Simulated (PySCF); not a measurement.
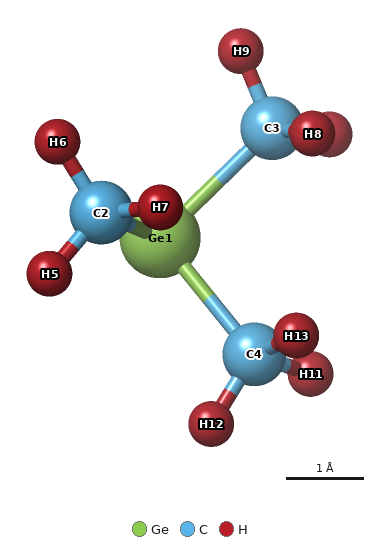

The starting structure (ball-and-stick view, seen at a tilt; atoms are numbered from 1 in the order of the input). Sticks mark near contacts. Bond lengths as drawn: C–Ge 2.07 Å and C–H 1.09 Å.

C3H9Ge (charge −1): geometry relaxation

C3H9Ge, charge −1, computed with PBE0-D3(BJ)/def2-SVP geometry optimisation, gas phase (PySCF 2.14.0).

Input file
```
{"job": {"xc": "PBE0", "basis": "def2-SVP", "d3": "d3bj", "grid": 1, "kind": "geom"}, "charge": -1, "multiplicity": 1}
Ge    -0.872502    -0.455957     0.648743
C     -1.169591     0.280872    -1.259131
C      0.804370    -1.536307     0.109138
C      0.229973     1.184651     1.249323
H     -1.882654     1.109915    -1.260246
H     -1.581272    -0.483987    -1.923693
H     -0.251704     0.646604    -1.719985
H      1.504019    -0.957390    -0.494224
H      0.540108    -2.426201    -0.469142
H      1.352426    -1.887706     0.988072
H      0.744210     0.994091     2.195403
H     -0.407367     2.058104     1.412840
H      0.989985     1.473311     0.522904
```

The first line tells a small driver script what to run in PySCF; the rest is the geometry in Å.

Launched with:
```bash
OMP_NUM_THREADS=1 python <driver script> task.json out
```

What the program printed
```
step   0  E = -2195.98727743  max force = 0.010699
step   1  E = -2195.98874211  max force = 0.001373
step   2  E = -2195.98876985  max force = 0.000696
step   3  E = -2195.98877624  max force = 0.000078
optimisation converged
```

Trajectory as extended XYZ (Å, eV, eV/Å), 4 frames, from step=0 to step=3
```
13
Properties=species:S:1:pos:R:3:forces:R:3 step=0 energy=-59755.85750
Ge   -0.8725   -0.4560    0.6487    0.3373   0.1727  -0.2528
C    -1.1696    0.2809   -1.2591   -0.1621  -0.2183   0.4283
C     0.8044   -1.5363    0.1091   -0.4439   0.0426   0.2350
C     0.2300    1.1846    1.2493   -0.3679  -0.3340   0.0681
H    -1.8826    1.1099   -1.2603   -0.2998   0.3153   0.0595
H    -1.5813   -0.4840   -1.9237   -0.1690  -0.3358  -0.2134
H    -0.2517    0.6466   -1.7200    0.5502   0.1699  -0.1554
H     1.5040   -0.9574   -0.4942    0.3066   0.3968  -0.3196
H     0.5401   -2.4262   -0.4691   -0.1630  -0.3403  -0.2123
H     1.3524   -1.8877    0.9881    0.1636  -0.1225   0.3780
H     0.7442    0.9941    2.1954    0.1728  -0.1281   0.3807
H    -0.4074    2.0581    1.4128   -0.3036   0.3097   0.0585
H     0.9900    1.4733    0.5229    0.3787   0.0721  -0.4545
13
Properties=species:S:1:pos:R:3:forces:R:3 step=1 energy=-59755.89736
Ge   -0.8525   -0.4493    0.6289    0.0089   0.0021  -0.0065
C    -1.1704    0.2616   -1.2724    0.0147   0.0362  -0.0698
C     0.8052   -1.5516    0.1195    0.0706  -0.0101  -0.0317
C     0.2225    1.1909    1.2424    0.0550   0.0553  -0.0021
H    -1.8973    1.0960   -1.2725    0.0102  -0.0217   0.0247
H    -1.5842   -0.5220   -1.9351    0.0085  -0.0043   0.0358
H    -0.2362    0.6343   -1.7404   -0.0232  -0.0145   0.0273
H     1.5210   -0.9664   -0.4935   -0.0292  -0.0106   0.0194
H     0.5291   -2.4518   -0.4617   -0.0223   0.0240   0.0151
H     1.3479   -1.9048    1.0168   -0.0325   0.0177  -0.0007
H     0.7379    0.9966    2.2022   -0.0220  -0.0190  -0.0173
H    -0.4329    2.0677    1.4038   -0.0105  -0.0343  -0.0103
H     0.9957    1.4846    0.5031   -0.0282  -0.0208   0.0162
13
Properties=species:S:1:pos:R:3:forces:R:3 step=2 energy=-59755.89811
Ge   -0.8506   -0.4482    0.6273   -0.0028  -0.0029   0.0030
C    -1.1682    0.2617   -1.2728   -0.0013   0.0169  -0.0358
C     0.8062   -1.5491    0.1192    0.0330  -0.0136  -0.0135
C     0.2232    1.1908    1.2401    0.0240   0.0300   0.0074
H    -1.8969    1.0936   -1.2696   -0.0003  -0.0070   0.0093
H    -1.5810   -0.5251   -1.9312    0.0018  -0.0053   0.0123
H    -0.2349    0.6349   -1.7396   -0.0028  -0.0032   0.0085
H     1.5217   -0.9651   -0.4931   -0.0071  -0.0003   0.0042
H     0.5260   -2.4484   -0.4603   -0.0100   0.0052   0.0051
H     1.3443   -1.9008    1.0191   -0.0121   0.0050   0.0038
H     0.7353    0.9938    2.2003   -0.0086  -0.0076  -0.0025
H    -0.4357    2.0644    1.4000   -0.0073  -0.0100  -0.0030
H     0.9961    1.4835    0.5017   -0.0065  -0.0071   0.0012
13
Properties=species:S:1:pos:R:3:forces:R:3 step=3 energy=-59755.89829
Ge   -0.8483   -0.4469    0.6254   -0.0032  -0.0016   0.0037
C    -1.1676    0.2616   -1.2753   -0.0014   0.0011  -0.0009
C     0.8085   -1.5494    0.1195   -0.0001  -0.0015  -0.0014
C     0.2238    1.1933    1.2398    0.0006   0.0009   0.0016
H    -1.8991    1.0906   -1.2699   -0.0023  -0.0002  -0.0003
H    -1.5791   -0.5286   -1.9300    0.0006  -0.0028  -0.0005
H    -0.2355    0.6364   -1.7421    0.0027   0.0022  -0.0027
H     1.5250   -0.9671   -0.4925    0.0040   0.0007  -0.0016
H     0.5247   -2.4485   -0.4580   -0.0011  -0.0016   0.0000
H     1.3422   -1.8999    1.0221   -0.0001  -0.0004   0.0027
H     0.7323    0.9945    2.2012   -0.0008   0.0000   0.0020
H    -0.4387    2.0642    1.3980   -0.0020   0.0013  -0.0007
H     0.9973    1.4858    0.5028    0.0032   0.0018  -0.0018
```

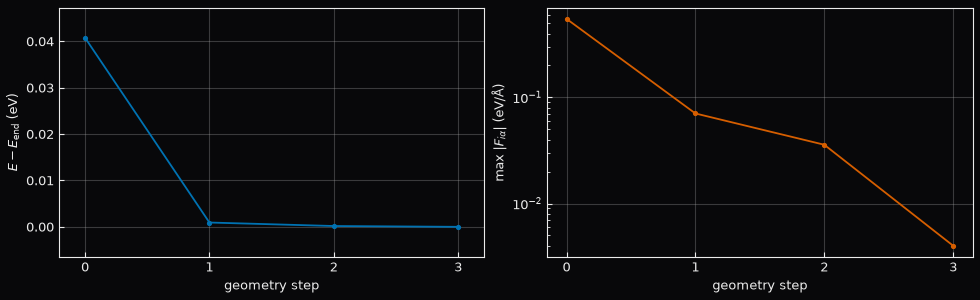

Progress of the relaxation, step by step (steps are counted from 0).

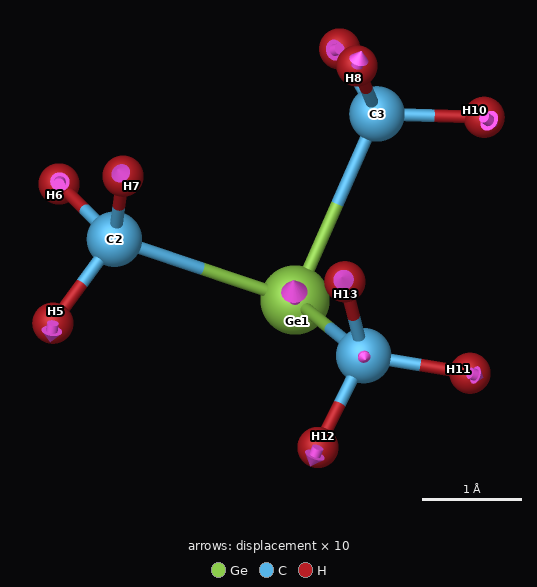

The starting structure with the displacements as pink arrows, magnified 10 times (ball-and-stick view, seen at a tilt). The two geometries are laid on each other by the best rigid fit. Over 3 geometry steps the energy falls by 0.041 eV. Largest force component: 0.55 eV/Å at the start, 0.004 eV/Å at the end. Ge1 moves most after the best rigid fit: 0.036 Å. By element the largest moves are Ge 0.036 Å, H 0.024 Å, C 0.008 Å. Among the contacts that change: Ge1–C2 2.067 → 2.054 Å, C2–H5 1.094 → 1.106 Å. (Atoms are counted from 1 in the order of the input.)

Key numbers

| quantity | value |
| --- | --- |
| outcome | converged |
| total energy | −2195.988776 hartree |
| point group | C3v |
| hardware | 1 CPU thread, shared host |
| wall time | 16 s |
| peak memory | 0.52 GiB |

Hardware: one thread of Intel Xeon 6975P-C. The machine was shared with other jobs.
